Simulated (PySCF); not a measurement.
CH₉NO₃Si₄ (SMILES N#C[SiH2]O[SiH](O[SiH3])O[SiH3])

```yaml
atoms:
  - { symbol: N, position_ang: [3.7342, 0.1290, -1.0849] }
  - { symbol: C, position_ang: [2.9619, -0.5498, -0.5797] }
  - { symbol: Si, position_ang: [1.6974, -1.6690, 0.2342] }
  - { symbol: O, position_ang: [0.8456, -0.8052, 1.2955] }
  - { symbol: Si, position_ang: [-0.2890, 0.3358, 1.5041] }
  - { symbol: O, position_ang: [0.0727, 1.6152, 0.6029] }
  - { symbol: Si, position_ang: [0.1857, 2.2467, -0.8928] }
  - { symbol: O, position_ang: [-1.7149, -0.2735, 1.0703] }
  - { symbol: Si, position_ang: [-2.5886, -0.9081, -0.1420] }
  - { symbol: H, position_ang: [0.8618, -2.1942, -0.8465] }
  - { symbol: H, position_ang: [2.3977, -2.6473, 1.0596] }
  - { symbol: H, position_ang: [-0.3184, 0.6922, 2.8973] }
  - { symbol: H, position_ang: [1.1153, 3.3525, -0.6980] }
  - { symbol: H, position_ang: [-1.1581, 2.6872, -1.2741] }
  - { symbol: H, position_ang: [0.6740, 1.2317, -1.8286] }
  - { symbol: H, position_ang: [-2.3263, -0.1807, -1.3855] }
  - { symbol: H, position_ang: [-2.2024, -2.3148, -0.2797] }
  - { symbol: H, position_ang: [-3.9574, -0.7415, 0.3361] }
```

Geometry: GFN2-xTB.

Theory: PBE0/pcSseg-1, SCF density, gas phase, non-relativistic (PySCF).

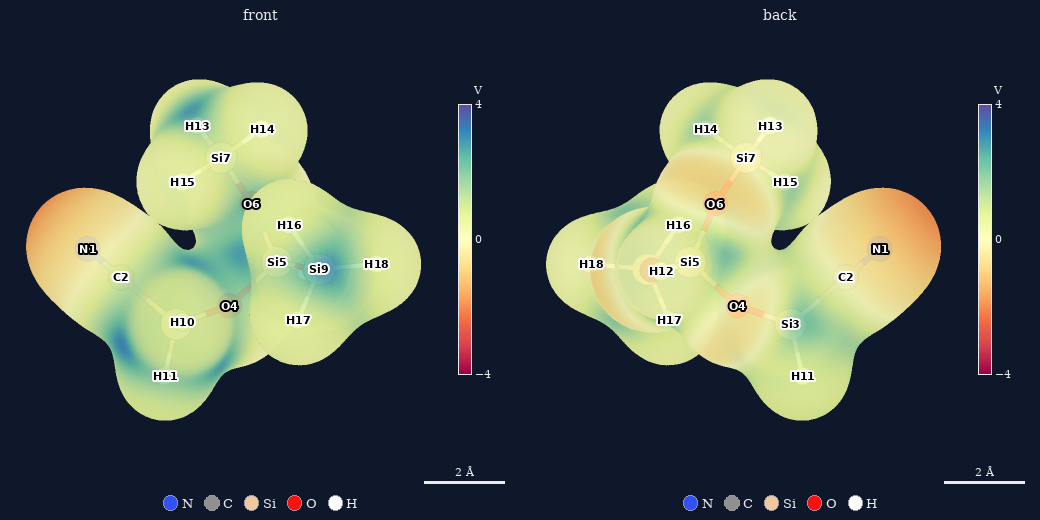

Figure 1. The molecular electrostatic potential painted on the density surface at 0.004 e/bohr³, seen from the front and from behind; red is negative and blue positive.

**Which sites attract a positive test charge, and which a negative one?**

A positive charge is drawn to the negative regions and a negative charge to the positive ones. The most negative region (about −1.8 V) lies over N1, the most positive (about +2.9 V) over Si3, Si7 and Si9. N1 is a likely acceptor of a hydrogen bond.

**How polar is the molecule by this calculation?**

Its dipole moment is 3.25 D.

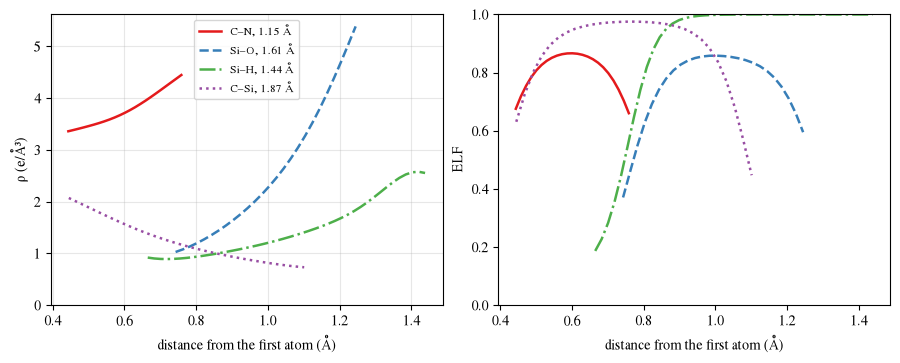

Figure 2. Electron density and ELF along straight lines between neighbouring atoms. The curves leave out the atomic cores.

**What can be read from the curves?**

C–N (1.15 Å): ρ at the midpoint is about 3.6 e/Å³; the ELF peaks at about 0.85 between the atoms (a multiple bond).
Si–O (1.61 Å): ρ is about 1.2 e/Å³ halfway; the ELF peaks at about 0.85 between the atoms: a polar covalent bond.
Si–H (1.44 Å): the density is about 0.89 e/Å³ at the midpoint; the ELF climbs to about 1 towards the hydrogen, as it does in any bond to H.
C–Si (1.87 Å): ρ is about 0.89 e/Å³ halfway; the ELF peaks at about 1 between the atoms: localised, covalent bonding.

Cost: the PBE0/pcSseg-1 NMR shielding run behind this (18 atoms in its input) took 1.7 min (wall time) on one thread of Arm Neoverse N1, with a peak memory of 1 GiB. The host was shared with other jobs, which can slow a run.
